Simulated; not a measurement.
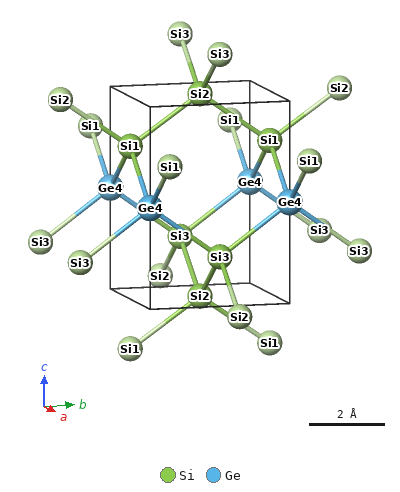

Fig. 1: The input geometry (ball-and-stick view of the cell of the calculation, seen slightly off an axis; neighbours outside the cell are drawn fainter; atoms are numbered from 1 in the order of the input). Near neighbours in the crystal (not all of them lie inside the picture): Si has 2 Ge at 2.39 Å and 2 Si at 2.36 Å; Si has 4 Si at 2.36 Å; Ge has 4 Si at 2.39 Å.

# Single-point calculation of GeSi3

GeSi3 (P-4m2, 4 atoms in the cell), computed with DFT, PBEsol, plane waves, PAW, no spin polarisation.

The structure was built on a prototype by a generator. The geometry comes from this level: r2SCAN. It belongs to a series of runs on one base structure; here: drawn settings. Figures and captions count atoms from 1; the log counts them from 0 in places.

### Input
```yaml
crystal:
  lattice:
    - [3.8880966193, 0.0, 0.0]
    - [0.0, 3.8880966193, 0.0]
    - [0.0, 0.0, 5.4836775956]
  atoms:
    - { symbol: Si, position: [0.5, 0.0, 0.7548774917] }
    - { symbol: Si, position: [0.5, 0.5, 0.0] }
    - { symbol: Si, position: [0.0, 0.5, 0.2451225083] }
    - { symbol: Ge, position: [0.0, 0.0, 0.5] }
kpoints:
  mp_grid: { grid: [4, 4, 4] }
hamiltonian:
  xc: pbesol
scf:
  occupations: { method: fixed }
output:
  optics:
    e_range: [2, 10]
    de: 0.05
    sigma: 0.15
    scissors: 0
    scheme: fermi_dirac
    bands: auto
    kdotp_interpolation: "off"
  write_density: true
  write_potential: true
  elf: true
  volumetric_format: npy
```

Launch command:
```bash
dft run input.yaml --threads 4 --pin off --max-ram 3686MiB --backend cpu --events-out ev --progress --plain --runs-dir out
```

### Log
```
Engine: dft, aarch64-unknown-linux-gnu
Pseudopotentials: kind: paw
Pseudopotential: Si, paw, valence charge 4, recommended cutoff 420 eV (normal), Si.paw
Pseudopotential: Ge, paw, valence charge 14, recommended cutoff 420 eV (normal), Ge.paw
Functional definition: PBEsol
  exchange = pbesol_x
  correlation = pbesol_c
Crystal: 4 atoms, lattice volume = 82.898 Å³
Basis set: ecut = 420 eV, 1659 PW (Γ)
Bands: 17, of which v1, the nominal top of the filled ones, is band 13 counted from 1 (12 counted from 0)
Symmetry: 8 space group operations
Space group: P-4m2 (ITA 115), of the structure as read, at distance tolerance 4.4e-5 Å
k-points: 18 of 64 (time reversal used)
Non-local potential: Si, projectors of the file, l = 0: 2, l = 1: 2, l = 2: 2
Non-local potential: Ge, projectors of the file, l = 0: 2, l = 1: 2, l = 2: 3, l = 3: 1
PAW form: soft (Blöchl's): semilocal exchange-correlation on the pseudo side does not see the compensation charge
PAW frozen core: Si, regenerated for the run's functional, and the local potential with it (the file was generated under x = pbe(κ = 0.804, μ = 0.2195149727645171), c = pbe(β = 0.06672455060314922))
PAW frozen core: Ge, regenerated for the run's functional, and the local potential with it (the file was generated under x = pbe(κ = 0.804, μ = 0.2195149727645171), c = pbe(β = 0.06672455060314922))
PAW one-centre angular grid: Si, 110 points (default); XC on 64 Gauss nodes
PAW one-centre angular grid: Ge, 590 points (default); XC on 64 Gauss nodes
Initial density: superposition of atomic densities (neutral atoms: chi_scale 0, normalization atom), corrected by the library's trained network
Initial wavefunctions: pseudopotential atomic-orbital guess
Functional: x = pbesol(κ = 0.804, μ = 0.12345679012345678), c = pbesol(β = 0.046)
SCF iter   1: F=—  HF=-6117.793453 eV  |F-HF|=—  |Δ(HF+E_count)|=         —  Δρ=2.40e-3  dr2=5.74e-3  ethr=1.77e-3  ⟨swp⟩=4.1  Hψ=1455  notcnv=0  defer=29
preconditioner: auto → none  [insulator: Δε(μ)=0.256 eV  Ē_g=7.962 eV  n_scr=14 (ndim 8)  ℏωp=16.3 eV  f_vac=0.000  ε∞_Penn≈5.2]
SCF iter   2: F=—  HF=-6117.791825 eV  |F-HF|=—  |Δ(HF+E_count)|=   1.63e-3  Δρ=1.10e-3  dr2=1.10e-3  ethr=2.21e-5  ⟨swp⟩=2.6  Hψ=581  notcnv=0  defer=33
SCF iter   3: F=—  HF=-6117.791721 eV  |F-HF|=—  |Δ(HF+E_count)|=   1.04e-4  Δρ=4.64e-4  dr2=3.61e-4  ethr=4.22e-6  ⟨swp⟩=2.2  Hψ=585  notcnv=0  defer=33
SCF iter   4: F=—  HF=-6117.791642 eV  |F-HF|=—  |Δ(HF+E_count)|=   7.85e-5  Δρ=1.20e-4  dr2=7.42e-6  ethr=1.39e-6  ⟨swp⟩=2.0  Hψ=393  notcnv=0  defer=33
SCF iter   5: F=—  HF=-6117.791643 eV  |F-HF|=—  |Δ(HF+E_count)|=   3.23e-7  Δρ=3.76e-5  dr2=7.07e-7  ethr=2.86e-8  ⟨swp⟩=2.1  Hψ=508  notcnv=0  defer=1
SCF iter   6: F=—  HF=-6117.791641 eV  |F-HF|=—  |Δ(HF+E_count)|=   1.92e-6  Δρ=1.30e-5  dr2=8.96e-8  ethr=2.72e-9  ⟨swp⟩=2.1  Hψ=537  notcnv=0
SCF iter   7: F=—  HF=-6117.791641 eV  |F-HF|=—  |Δ(HF+E_count)|=   1.32e-8  Δρ=3.29e-6  dr2=9.01e-9  ethr=3.45e-10  ⟨swp⟩=2.0  Hψ=540  notcnv=0
SCF iter   8: F=—  HF=-6117.791641 eV  |F-HF|=—  |Δ(HF+E_count)|=   3.82e-9  Δρ=9.86e-7  dr2=7.11e-10  ethr=3.47e-11  ⟨swp⟩=2.0  Hψ=532  notcnv=0
SCF iter   9: F=—  HF=-6117.791641 eV  |F-HF|=—  |Δ(HF+E_count)|=  2.90e-10  Δρ=2.76e-7  dr2=5.46e-11  ethr=2.73e-12  ⟨swp⟩=2.0  Hψ=539  notcnv=0
SCF iter  10: F=-6117.791641 eV  HF=-6117.791641 eV  |F-HF|=1.82e-12  |Δ(HF+E_count)|=  2.36e-11  Δρ=3.16e-8  dr2=5.78e-13  ethr=1.00e-12  ⟨swp⟩=4.7  Hψ=1134  notcnv=0
SCF 1 converged in 10 iterations: F = -6117.791641 eV  dr2 = 5.78e-13
  greatest PAW one-centre occupation: 0.998 electrons in one spin orbital (limit 2), on the Ge atom at site 3 (counted from 0), in its partial waves of l = 2
```

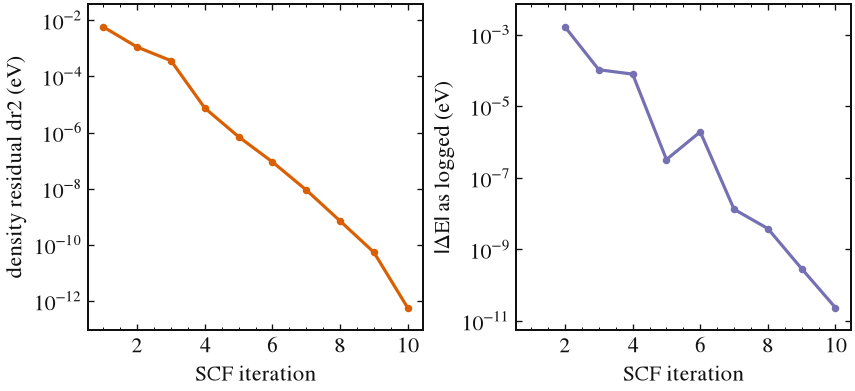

Fig. 2: Convergence of the self-consistent field: density residual dr2 and size of the energy change against the SCF iteration. The residual falls at every step.

```
NSCF: frozen V_eff on 18 k-points
SCF converged after 10 iterations
Free energy (F): -6117.791641 eV
Harris-Foulkes:  -6117.791641 eV  (|F-HF|=1.82e-12)
Internal energy: -6117.791641 eV  (E = F + TS)
E sigma→0 (E₀):  -6117.791641 eV
Fermi energy:    6.788485 eV
--- Per-component energies (eV) ---
  E_band       = -149.125232
  E_kinetic    = 232.547195
  E_local      = -2976.164228  (includes V_loc(G=0)·N_el)
  E_nonlocal   = 498.684670
  E_hartree    = 1311.514899
  E_xc         = -238.885733
  E_vxc        = -205.117674  (∫ρ·V_xc dr)
  E_paw        = -3476.633957  (= ΣΔE_a)
  E_vpaw       = -322.105292  (= ΣTr[D̂ρ^β])
  E_aug_tail   = 0.000311  (compensation charges beyond the density's cutoff)
  E_ewald      = -1469.867415
  E_core_change = 1.012618  (= ΣΔE_core)
  E_smearing   = -0.000000  (= −TS)
  E_closure    = 0.000000  (closes the sum)
  Σ components = -6117.791641   (vs F -6117.791641, Δ=0.00e0)
--- Band table (eV; the first three rows and the last of 18) ---
  k-point 0: bands = ["-17.4359", "-17.4319", "-17.4319", "-17.4139", "-17.4000", "-5.4162", "-1.5061", "-1.0835", "3.8368", "3.8368", "6.7485", "6.7885", "6.7885", "7.3040", "7.4907", "9.2073", "9.2899"]
  k-point 1: bands = ["-17.4359", "-17.4319", "-17.4319", "-17.4138", "-17.4000", "-5.1527", "-3.0287", "0.7642", "4.0873", "4.0873", "5.2533", "5.9524", "5.9524", "7.2475", "8.1769", "8.7991", "10.4511"]
  k-point 2: bands = ["-17.4359", "-17.4320", "-17.4320", "-17.4137", "-17.4000", "-4.5251", "-4.1496", "2.7642", "3.2345", "4.7176", "4.7176", "4.9448", "4.9448", "7.6037", "7.9234", "9.7744", "9.8765"]
  k-point 17: bands = ["-17.4359", "-17.4359", "-17.4191", "-17.4085", "-17.4051", "-1.7861", "-1.0062", "-0.9290", "-0.9290", "2.8495", "2.8590", "2.8590", "2.9408", "10.9074", "11.0795", "11.0795", "11.2139"]
```

### File rho_z.tsv
```
# z_ang	rho[e/angstrom^3]
# format = dft-planar-average/11
# lattice	3.888096619	0.000000000	0.000000000
# lattice	0.000000000	3.888096619	0.000000000
# lattice	0.000000000	0.000000000	5.483677596
# sites	4
# site	14	1.944048310	0.000000000	4.139504789
# site	14	1.944048310	1.944048310	0.000000000
# site	14	0.000000000	1.944048310	1.344172807
# site	32	0.000000000	0.000000000	2.741838798
0.000000	1.798398e-1
0.137092	1.829793e-1
0.274184	1.915526e-1
0.411276	2.024938e-1
0.548368	2.115972e-1
0.685460	2.145059e-1
0.822552	2.097190e-1
0.959644	1.993188e-1
1.096736	1.877343e-1
1.233827	1.791033e-1
1.370919	1.761569e-1
1.508011	1.798852e-1
1.645103	1.896199e-1
1.782195	2.036334e-1
1.919287	2.208184e-1
2.056379	2.465293e-1
2.193471	2.991979e-1
2.330563	4.310774e-1
2.467655	7.136003e-1
2.604747	1.096844e0
2.741839	1.292908e0
2.878931	1.096844e0
3.016023	7.136003e-1
3.153115	4.310774e-1
3.290207	2.991979e-1
3.427298	2.465293e-1
3.564390	2.208184e-1
3.701482	2.036334e-1
3.838574	1.896199e-1
3.975666	1.798852e-1
4.112758	1.761569e-1
4.249850	1.791033e-1
4.386942	1.877343e-1
4.524034	1.993188e-1
4.661126	2.097190e-1
4.798218	2.145059e-1
4.935310	2.115972e-1
5.072402	2.024938e-1
5.209494	1.915526e-1
5.346586	1.829793e-1
```

### File v_z.tsv
```
# z_ang	v_es[eV]	v_tot[eV]
# format = dft-planar-average/11
# xc	pbesol
# density_cutoff_ev	1680
# datasets	Si=:simpson_from_first_knot:soft:shift=-540422	Ge=:simpson_from_first_knot:soft:shift=-1170623
# lattice	3.888096619	0.000000000	0.000000000
# lattice	0.000000000	3.888096619	0.000000000
# lattice	0.000000000	0.000000000	5.483677596
# sites	4
# site	14	1.944048310	0.000000000	4.139504789
# site	14	1.944048310	1.944048310	0.000000000
# site	14	0.000000000	1.944048310	1.344172807
# site	32	0.000000000	0.000000000	2.741838798
0.000000	7.997744e-1	-8.882848e0
0.137092	9.944031e-1	-8.659356e0
0.274184	1.524363e0	-8.049497e0
0.411276	2.264108e0	-7.185368e0
0.548368	2.947832e0	-6.377785e0
0.685460	3.190648e0	-6.086425e0
0.822552	2.839096e0	-6.491963e0
0.959644	2.116070e0	-7.330202e0
1.096736	1.409532e0	-8.139798e0
1.233827	9.490024e-1	-8.657040e0
1.370919	8.518276e-1	-8.760180e0
1.508011	1.153362e0	-8.413945e0
1.645103	1.787932e0	-7.695090e0
1.782195	2.567952e0	-6.812856e0
1.919287	3.177362e0	-6.150541e0
2.056379	3.436268e0	-5.949584e0
2.193471	3.314955e0	-6.212170e0
2.330563	2.936603e0	-6.755736e0
2.467655	2.523309e0	-7.309011e0
2.604747	2.203139e0	-7.712587e0
2.741839	2.084220e0	-7.857974e0
2.878931	2.203139e0	-7.712587e0
3.016023	2.523309e0	-7.309011e0
3.153115	2.936603e0	-6.755736e0
3.290207	3.314955e0	-6.212170e0
3.427298	3.436268e0	-5.949584e0
3.564390	3.177362e0	-6.150541e0
3.701482	2.567952e0	-6.812856e0
3.838574	1.787932e0	-7.695090e0
3.975666	1.153362e0	-8.413945e0
4.112758	8.518276e-1	-8.760180e0
4.249850	9.490024e-1	-8.657040e0
4.386942	1.409532e0	-8.139798e0
4.524034	2.116070e0	-7.330202e0
4.661126	2.839096e0	-6.491963e0
4.798218	3.190648e0	-6.086425e0
4.935310	2.947832e0	-6.377785e0
5.072402	2.264108e0	-7.185368e0
5.209494	1.524363e0	-8.049497e0
5.346586	9.944031e-1	-8.659356e0
```

### File optics_head.txt
```
# E[eV]	eps2_xx	eps2_yy	eps2_zz	eps2_xy	eps2_xz	eps2_yz	eps1_xx	eps1_yy	eps1_zz	eps1_xy	eps1_xz	eps1_yz	loss_summed_bands_xx	loss_summed_bands_yy	loss_summed_bands_zz	eps1_completed_xx	eps1_completed_yy	eps1_completed_zz	eps2_completed_xx	eps2_completed_yy	eps2_completed_zz	loss_completed_xx	loss_co
# format = dft-optics/6
# eps_inf(xx yy zz) = 24.195932 24.195932 18.664312
# eps_inf_bands = all
# eps_inf_summed_bands(xx yy zz) = 24.178767 24.178767 18.647143
# eps_inf_completed(xx yy zz) = 24.195932 24.195932 18.664312
# k_sum = mesh_points (output.optics.kdotp_interpolation: off)
# eps_inf_relative_error = 0.4967
# f_sum_n_eff(xx yy zz) = 18.883448 18.883448 16.909948 of n_electrons = 26.000000
# f_sum_n_eff_momentum_only(xx yy zz) = 20.398242 20.398242 18.157483
# loss_f_sum_n_eff(xx yy zz) = 18.883448 18.883448 16.909948
# perfect_screening_sum(xx yy zz) = 0.958641 0.958641 0.946372
# perfect_screening_sum_on_rows(xx yy zz) = 0.958641 0.958641 0.946372
# the maxima of the summed bands' own loss function (the loss_summed_bands columns) are measured between the rows too: peak_sampling_summed_bands says what part of their heights the rows count for, and missed_extrema_summed_bands lists those of which they count for under four fifths, the half width
# peak_sampling_summed_bands_xx(least_part_sampled least_sampled_at_ev n_extrema n_missed) = 9.993689e-1 3.082883706625376 5 0
# peak_sampling_summed_bands_yy(least_part_sampled least_sampled_at_ev n_extrema n_missed) = 9.993689e-1 3.08288370662538 5 0
# peak_sampling_summed_bands_zz(least_part_sampled least_sampled_at_ev n_extrema n_missed) = 9.992981e-1 6.916539669322958 6 0
# peak_sampling_completed and missed_extrema_completed say the same of the loss function that is bounded in the bands left out (the loss_completed columns), of its maxima between two points that are bounded alone
# peak_sampling_completed_xx(least_part_sampled least_sampled_at_ev n_extrema n_missed) = 9.993700e-1 3.082900142417454 5 0
# peak_sampling_completed_yy(least_part_sampled least_sampled_at_ev n_extrema n_missed) = 9.993700e-1 3.082900142417458 5 0
# peak_sampling_completed_zz(least_part_sampled least_sampled_at_ev n_extrema n_missed) = 9.992408e-1 6.91725038724559 6 0
# n_bands = 69
# n_bands_set_by = photon_energy
# the loss_summed_bands columns' heights are not shown to be converged in n_bands (drawn for output.optics.bands)
# valid_up_to_ev = 33.840334
# least_direct_gap_ev = 5.154846e-1 at k(fractional) = 0.000000 0.000000 0.000000, k_point = 0, channel = 0, bands = 12 13 (counted from 0)
# evaluated_top_ev = 65.600000
# all_electron_strengths = true
# band_completion = completed
# the eps1, eps2 and loss_summed_bands columns, and eps_inf_summed_bands or eps1_interband_at_0, are the summed bands' own on every row. eps_inf is eps_inf_completed where that is given along all three axes. loss_summed_bands is the loss function of that eps1 and eps2 (beside carriers the total's).
# response = whole
# tolerance = 0.01
# method = lanczos_chains
# lanczos_steps = 6
# chains_run = together
# ended_by = wanted_rows_settled
# boundable_up_to_ev = 34.290323
# wanted_up_to_ev = 27.360890
# the run works to bound the rows up to wanted_up_to_ev and no higher ones, so that a peak of the completed columns over that energy may read nan with no warning: a higher spectra_wanted_up_to under output.optics.bands (a deck at auto types it in the place of auto) has the run work for it too
# bound_at_0(xx yy zz) = bounded bounded bounded
# rows_by_bound_xx(bounded bounds_too_wide limited_by_band_error limited_by_mesh_spread above_boundable_range not_finite) = 161 0 0 0 0 0
# rows_by_bound_yy(bounded bounds_too_wide limited_by_band_error limited_by_mesh_spread above_boundable_range not_finite) = 161 0 0 0 0 0
# rows_by_bound_zz(bounded bounds_too_wide limited_by_band_error limited_by_mesh_spread above_boundable_range not_finite) = 161 0 0 0 0 0
# bounded_ranges_ev_xx = 2.000000-10.000000
# bounded_ranges_ev_yy = 2.000000-10.000000
# bounded_ranges_ev_zz = 2.000000-10.000000
```

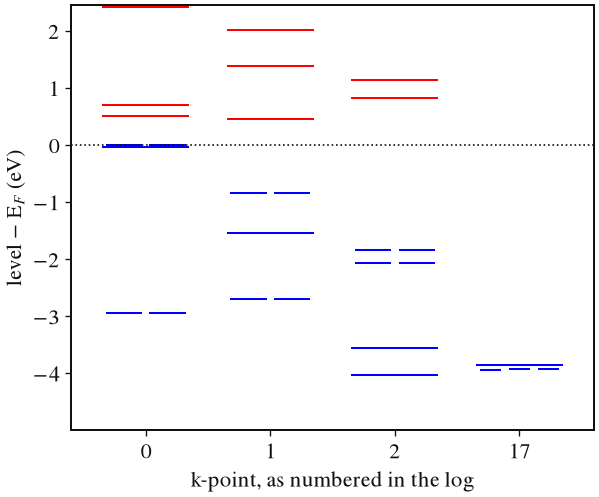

Fig. 3: Kohn–Sham levels near the Fermi level (dotted) at the few k-points that the log prints; levels within 0.02 eV of each other stand side by side. Among these points the highest filled and lowest empty levels are 0.46 eV apart; the gap on the full mesh, 0.27 eV, has an edge at a point that isn't printed.

### Key numbers

- outcome: converged
- space group (tolerance 0.01 Å): P-4m2 (115)
- electrons treated: 26
- free energy: −6117.7916 eV
- Fermi energy: 6.788 eV
- gap on the k-point mesh: 0.27 eV
- hardware: 4 threads of Arm Neoverse V2, 24 GiB of memory available, shared host
- wall time: 5.1 s (CPU time 18 s)
- peak memory: 0.45 GiB

### Remarks

Settings chosen away from the usual ones: drawn settings.
